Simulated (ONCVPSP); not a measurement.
# Pseudopotential generation for fluorine: ONCV, PBE

Task: generate the file, and judge it by its errors in other configurations, its logarithmic derivatives, its ghosts and its cutoff.

The numbers are computed with ONCVPSP 4.0.1.1 (patched build) (PBE, scalar-relativistic, spin-unpolarised reference atom).

**1. Starting point**

The settings as typed:

| Property | Result |
| --- | --- |
| element | fluorine (F, Z = 9) |
| type | optimised norm-conserving Vanderbilt (ONCV) |
| frozen core | [He] |
| valence charge | 7 |
| reference configuration | 2s2 2p5 |
| partial waves | 2s: rc 0.75 bohr, ncon 4, nbas 8, qcut 7.5 1/bohr, 2 projectors, debl 2 Ha; 2p: rc 1.35 bohr, ncon 3, nbas 6, qcut 12.5 1/bohr, 1 projector; d scattering state at 0.26 Ha: rc 1.45 bohr, ncon 4, nbas 8, qcut 5.7 1/bohr, 2 projectors, debl 3 Ha |
| local potential | polynomial inside 0.70 bohr (lpopt 5, dvloc0 6 Ha) |
| core correction | polynomial model core, fcfact 0.65 |

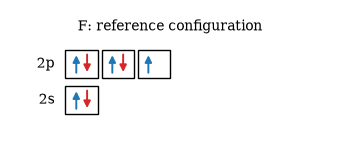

The outer shells as boxes. The arrows follow Hund's rule for the drawing; the calculation itself is spin-unpolarised.

**2. Generation**

F.dat reads:

```
# ATOM AND REFERENCE CONFIGURATION
# atsym  z   nc   nv     iexc    psfile
  F 9.00    1    2        4      upf
#
#   n    l    f
    1    0    2.00
    2    0    2.00
    2    1    5.00
#
# PSEUDOPOTENTIAL AND OPTIMIZATION
# lmax
    2
#
#   l,   rc,      ep,       ncon, nbas, qcut
    0    0.75    0.00    4    8    7.50
    1    1.35    0.00    3    6   12.50
    2    1.45    0.26    4    8    5.70
#
# LOCAL POTENTIAL
# lloc, lpopt,  rc(5),   dvloc0
    4    5    0.70    6.00
#
# VANDERBILT-KLEINMAN-BYLANDER PROJECTORs
# l, nproj, debl
    0    2    2.00
    1    1    2.60
    2    2    3.00
#
# MODEL CORE CHARGE
# icmod, fcfact, rcfact
    1    0.65    0.00
#
# LOG DERIVATIVE ANALYSIS
# epsh1, epsh2, depsh
   -3.00    5.00    0.02
#
# OUTPUT GRID
# rlmax, drl
    6.00    0.01
#
# TEST CONFIGURATIONS
# ncnf
    4
# nvcnf
#   n    l    f
    2
    2    0    2.00
    2    1    4.00
#
    2
    2    0    2.00
    2    1    3.00
#
    2
    2    0    2.00
    2    1    2.00
#
    2
    2    0    1.00
    2    1    5.00
#
```

Launch:

```
$ oncvpsp.x < F.dat > F.out
```

Output in F.out (without the consistency checks and plot data):

```text
ONCVPSP  (Optimized Norm-Conservinng Vanderbilt PSeudopotential)
scalar-relativistic version 4.0.1.1, modified

#   n    l    f        energy (Ha)
    1    0    2.00    -2.4378532E+01
    2    0    2.00    -1.0987895E+00
    2    1    5.00    -4.0834358E-01

Reference configufation results
  iterations    20
  all-electron total energy (Ha)   -9.97443626D+01

Begin loop to  construct optimized pseudo wave functions
and semi-local pseudopoentials for all angular momenta

   Wellstate for l =  0  n =  3
     eigenvalue =   0.9012
     asymptotic potential =   1.4012
     half-point radius =  2.4853

Calculating optimized projector #   1

 for l=   0

    Fraction of norm inside rc  0.325067
    Optimizing pswf for qcut=   7.51 a_B^-1,  ecut=  28.23 Ha
    Residual kinetic energy error=  1.48D-02 Ha

    Energy error per electron        Cutoff
         Ha          eV             Ha
         0.01000     0.27211       31.95
         0.00100     0.02721      243.99
         0.00010     0.00272      309.73
         0.00001     0.00027      411.20

Calculating optimized projector #   2

 for l=   0

    Fraction of norm inside rc  0.070476
    Optimizing pswf for qcut=   7.51 a_B^-1,  ecut=  28.23 Ha
    Residual kinetic energy error=  4.95D-03 Ha

    Energy error per electron        Cutoff
         Ha          eV             Ha
         0.01000     0.27211       22.70
         0.00100     0.02721       63.56
         0.00010     0.00272      285.91
         0.00001     0.00027      426.52

Calculating optimized projector #   1

 for l=   1

    Fraction of norm inside rc  0.726397
    Optimizing pswf for qcut=  12.51 a_B^-1,  ecut=  78.28 Ha
    Residual kinetic energy error=  3.25D-08 Ha

    Energy error per electron        Cutoff
         Ha          eV             Ha
         0.01000     0.27211       32.08
         0.00100     0.02721       41.31
         0.00010     0.00272       48.88
         0.00001     0.00027       55.03

   Wellstate for l =  2  n =  3
     eigenvalue =   0.2600
     asymptotic potential =   0.7600
     half-point radius =  8.7355

   Wellstate for l =  2  n =  5
     eigenvalue =   3.2600
     asymptotic potential =   3.7600
     half-point radius =  3.6368

Calculating optimized projector #   1

 for l=   2

    Fraction of norm inside rc  0.002737
    Optimizing pswf for qcut=   5.71 a_B^-1,  ecut=  16.29 Ha
    Residual kinetic energy error=  5.62D-06 Ha

    Energy error per electron        Cutoff
         Ha          eV             Ha
         0.01000     0.27211        0.79
         0.00100     0.02721        2.65
         0.00010     0.00272        8.10
         0.00001     0.00027       14.65

Calculating optimized projector #   2

 for l=   2

    Fraction of norm inside rc  0.145688
    Optimizing pswf for qcut=   5.71 a_B^-1,  ecut=  16.29 Ha
    Residual kinetic energy error=  4.51D-03 Ha

    Energy error per electron        Cutoff
         Ha          eV             Ha
         0.01000     0.27211       13.88
         0.00100     0.02721       20.44
         0.00010     0.00272       43.14
         0.00001     0.00027      103.73

Construct Vanderbilt / Kleinmman-Bylander projectors

B matrix Hermiticity error, ll=   0
   1   2    1.3487E-04

  Orthonormal projector coefficients  1.1882E+02  6.8754E+00

B matrix Hermiticity error, ll=   2
   1   2   -8.2957E-06

  Orthonormal projector coefficients -5.1640E+00 -1.9693E+00

Model core correction analysis
  based on d2Exc/dn_idn_j

d2excae - all-electron derivatives

   -5.071972D-02   -4.165009D-02
   -4.202783D-02   -3.883328D-02

d2excps - pseudofunction derivatives with no core correction

   -4.916146D-02   -4.344544D-02
   -4.382271D-02   -4.018936D-02

rms 2nd derivative error    1.636457E-03

Polynomial model core charge

d2excps - pseudofunction derivatives with core correction

   -4.775402D-02   -4.289794D-02
   -4.327488D-02   -3.986813D-02

rms 2nd derivative error    1.801286E-03

Pseudoatom total energy  -23.968119

Diagnostic tests using Vanderbilt-Kleinman-Bylander pseudopotentials
  1 or more projectors used as specified by nproj input data

   l    rcore       rmatch      e in        delta e   norm test  slope test

   0   0.7525286   0.7753770  -1.0987895  -0.0000300   1.0000640   1.0005765
   0   0.7525286   0.7753770   0.9012105   0.0000252   1.0002346   1.0002346

   1   1.3524621   1.3935258  -0.4083436  -0.0000051   0.9999972   1.0000062

   2   1.4531180   1.4972378   0.2600000   0.0000081   1.0000338   1.0000338
   2   1.4531180   1.4972378   3.2600000   0.0000204   1.0001615   1.0001615

 Testing for bound ghosts
   n   l    E NL Schr. Eq   E Basis Diag.   E Cutoff

   1   0       -1.098820       -1.024801    460.13

   2   1       -0.408349       -0.404037     53.94

 Testing for highly-localized positive-energy ghosts
       l    <radius>/rc     E Basis Diag.   E Cutoff

       0        0.533137      447.950739    460.13  WARNING - GHOST(+)

Test configuration 0

   n   l     f        eae           eps        diff
   1   0  2.0000  -24.37853201
   2   0  2.0000   -1.09878951   -1.09881953   -3.00D-05
   2   1  5.0000   -0.40834358   -0.40834868   -5.10D-06

    Total energies and differences
      AE_ref= -9.97443626D+01  AE_tst= -9.97443626D+01  dif=  0.00D+00
      PS_ref= -2.39681192D+01  PS_tst= -2.39681192D+01  dif=  3.91D-14
      PSP excitation error= -3.91D-14

Test configuration 1

   n   l     f        eae           eps        diff
   1   0  2.0000  -25.14104769
   2   0  2.0000   -1.74146106   -1.74285357   -1.39D-03
   2   1  4.0000   -1.04032161   -1.03898914    1.33D-03

    Total energies and differences
      AE_ref= -9.97443626D+01  AE_tst= -9.90317940D+01  dif=  7.13D-01
      PS_ref= -2.39681192D+01  PS_tst= -2.32559092D+01  dif=  7.12D-01
      PSP excitation error=  3.59D-04

Test configuration 2

   n   l     f        eae           eps        diff
   1   0  2.0000  -26.10145694
   2   0  2.0000   -2.49865894   -2.49983846   -1.18D-03
   2   1  3.0000   -1.80083139   -1.79267367    8.16D-03

    Total energies and differences
      AE_ref= -9.97443626D+01  AE_tst= -9.76211871D+01  dif=  2.12D+00
      PS_ref= -2.39681192D+01  PS_tst= -2.18493050D+01  dif=  2.12D+00
      PSP excitation error=  4.36D-03

Test configuration 3

   n   l     f        eae           eps        diff
   1   0  2.0000  -27.24451375
   2   0  2.0000   -3.35182559   -3.34778589    4.04D-03
   2   1  2.0000   -2.67390524   -2.64759077    2.63D-02

    Total energies and differences
      AE_ref= -9.97443626D+01  AE_tst= -9.53928083D+01  dif=  4.35D+00
      PS_ref= -2.39681192D+01  PS_tst= -1.96368480D+01  dif=  4.33D+00
      PSP excitation error=  2.03D-02

Test configuration 4

   n   l     f        eae           eps        diff
   1   0  2.0000  -25.14260214
   2   0  1.0000   -1.74771231   -1.75103803   -3.33D-03
   2   1  5.0000   -1.04486635   -1.04739338   -2.53D-03

    Total energies and differences
      AE_ref= -9.97443626D+01  AE_tst= -9.83297974D+01  dif=  1.41D+00
      PS_ref= -2.39681192D+01  PS_tst= -2.25521529D+01  dif=  1.42D+00
      PSP excitation error= -1.40D-03
```

It took 3.9 s on 1 thread of Neoverse-N1, shared host.

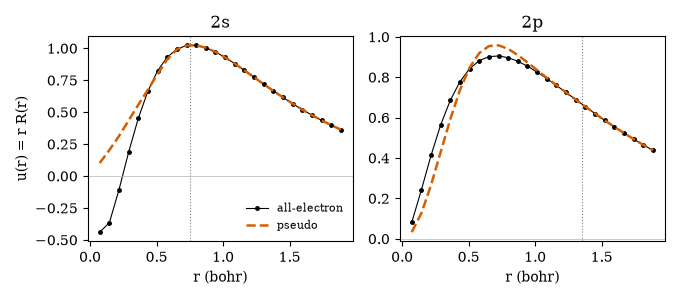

All-electron and pseudo partial waves (2s, 2p), with the matching radii dotted. The curves join 26 sampled radii.

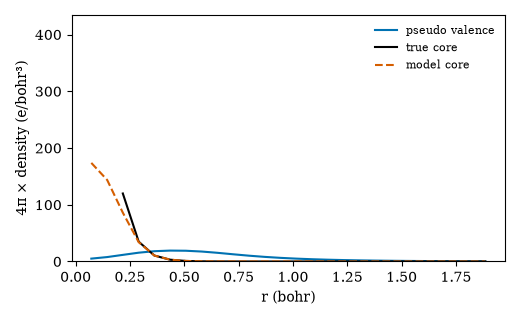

Valence density, true core and model core. The true core is left out near the nucleus, where the program caps it.

**3. The configuration tests of the same run**

Excitation and ionisation energies from 2s2 2p5, with the error of the potential.

```tsv
valence configuration	charge	ΔE all-electron (eV)	error AE − PS (meV)
2s2 2p4	+1	19.390	+9.8
2s2 2p3	+2	57.775	+119
2s2 2p2	+3	118.412	+552
2s1 2p5	+1	38.492	-38
```

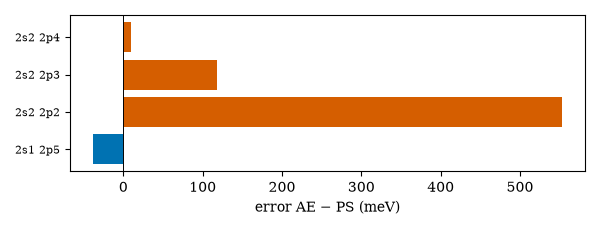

Error of the potential in each test configuration.

**4. Logarithmic derivatives**

Taken from the files of the generation run. The phase is arctan(r·R′/R) of the radial function R, unwrapped, with energies in Ha. A pole is an energy at which the radial function vanishes at the test radius. The pseudo phase is shifted by a multiple of π to meet the all-electron one at the reference energy. Levels narrower than the energy grid can be missing from the poles. The last column is the largest difference on the grid between −0.5 and +0.5 Ha.

```tsv
channel	radius (bohr)	reference (Ha)	poles AE	poles PS	window around the reference with phases within 0.05 rad (Ha)	largest difference near zero (rad)
s	0.76	-1.10	none	none	the whole range	0.000
p	1.37	-0.41	0.48	0.49	below 2.1	0.003
d	1.47	0.26	none	none	the whole range	0.000
```

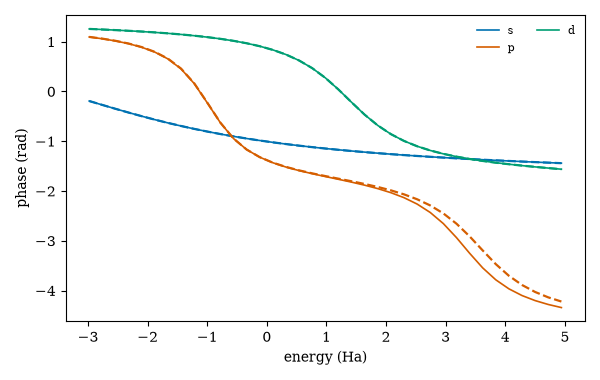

All-electron (solid) and pseudo (dashed) phases against energy.

**5. Plane-wave cutoff and ghosts**

From the same output: the cutoffs (Ha) at which the residual kinetic energy of the hardest occupied pseudo-wave falls to 1 and 0.1 mHa per electron are 244 Ha and 310 Ha.

The program's own ghost test: no bound ghost flagged; GHOST(+) flagged for s at 12189.4 eV.

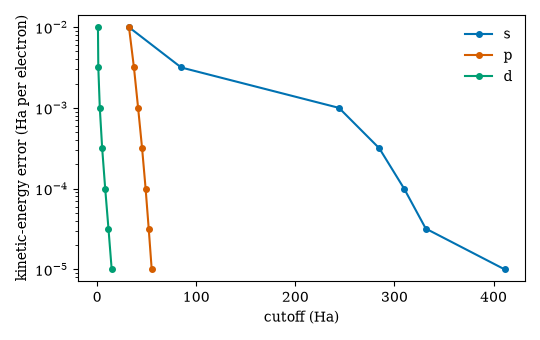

Convergence profile of the first projector's wave in each channel.

**6. What came out**

```
                                                quantity                                                         value
  cutoffs for 1 and 0.1 mHa per electron, occupied waves                                             244 Ha and 310 Ha
                                            bound ghosts                                                    none found
                                          GHOST(+) flags  none at low energy (1 near or above the test basis's cutoff)
                            largest test error (AE − PS)                                         +552 meV, for 2s2 2p2
largest phase difference near zero energy, channels read                                                     0.003 rad
 rms error of d²Exc/dn², without and with the model core                                             1.64 and 1.80 mHa
```

**Reading.** By total energies transferability is poor: the largest error is 552 meV on 118.4 eV, for 2s2 2p2. That test lies far up in energy; among those under 40 eV, nearer to bonding, the largest error is 38 meV. By its cutoff, 244 Ha for the looser tolerance, it is very hard. At the looser tolerance the 2s wave is the slowest; 2p needs 41 Ha. It is free of bound ghosts as far as tested. Near zero energy the phases of the channels with partial waves agree within 0.003 rad. These are tests on the free atom; a crystal test is still owed.
